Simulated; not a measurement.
ClH4NSi

```xyz
7

Si   -0.4381   -0.0692    0.4514
H    -0.0575    0.4965    1.7627
N     0.6509    0.5106   -0.7192
H     1.6413    0.5173   -0.5351
H    -1.8089    0.2922    0.0331
Cl   -0.4515   -2.1250    0.7072
H     0.4637    0.3777   -1.7001
```

The reactant side of a reaction path; geometry: PBE0-D4/def2-TZVP.

These are results of RKS PBE0-D4/def2-TZVPP, not measurements.

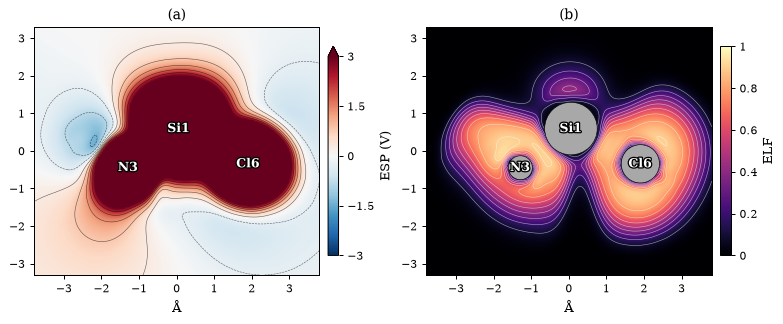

Figure 1. (a) electrostatic potential; (b) ELF on the plane of atoms N3, Si1 and Cl6. Grey discs cover the atomic cores in the ELF map.

**What do the fields say about this system?**

- The plane passes through Si, N and Cl nuclei.
- Si–N (1.70 Å): the ELF peaks at about 0.90 between the atoms; a polar covalent bond.
- Si–Cl (2.07 Å): the ELF peaks at about 0.90 between the atoms, as expected for a shared but strongly polarised pair.
- The ELF also peaks beside Cl6 and N3, away from the bonds: lone-pair regions.
- In this plane, outside the dense part of the molecule, the potential is most negative (−1.4 V) near N3.

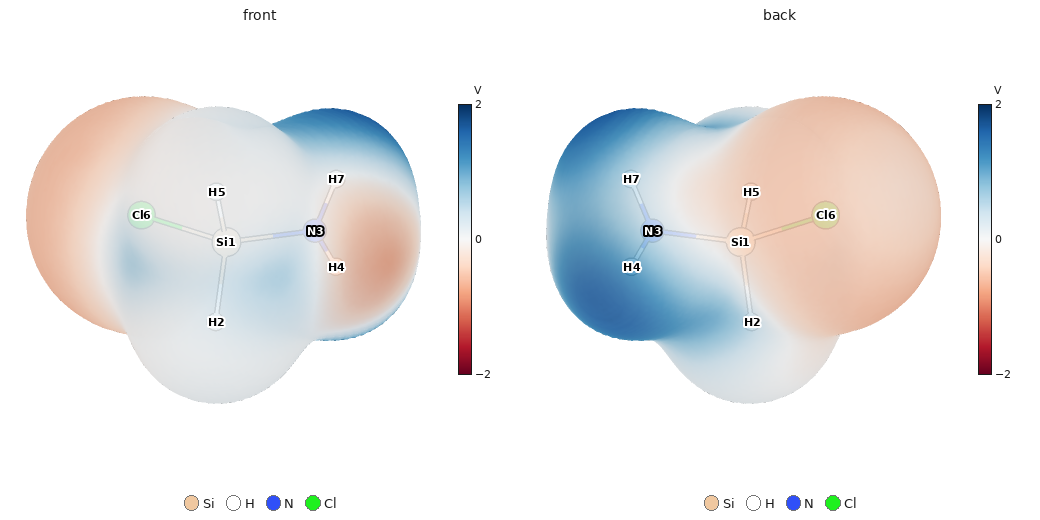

Figure 2. The molecular electrostatic potential painted on the density surface at 0.001 e/bohr³, seen from the front and from behind; red is negative and blue positive.

**Where is the surface potential most negative and most positive?**

The most negative region (about −0.7 V) lies over N3, the most positive (about +1.6 V) over H4 and H7.

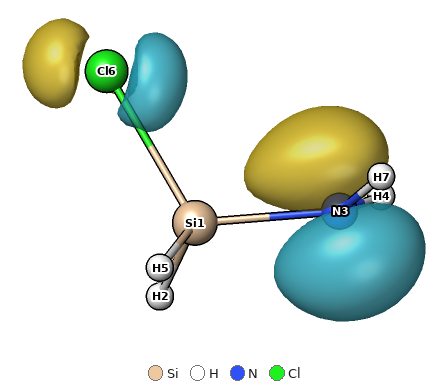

Figure 3. The HOMO at ±0.2 Å⁻³ᐟ² (yellow and cyan are the two phases), seen from one side.

**Where does this orbital lie, and at what energy?**

Its weight (Hirshfeld) is mainly on N3 (about 65 %) and Cl6 (about 15 %). Its energy is −8.05 eV.

Time and hardware: the PBE0-D4/def2-TZVPP run behind this (7 atoms in its input) took 1.8 s of wall time on 2 threads of Arm Neoverse V2. Launch command: `dft run in.yaml --threads 2 --pin off --events-out ev --progress --plain --max-ram 4352MiB`. The host was shared with other jobs. The program was a development build.
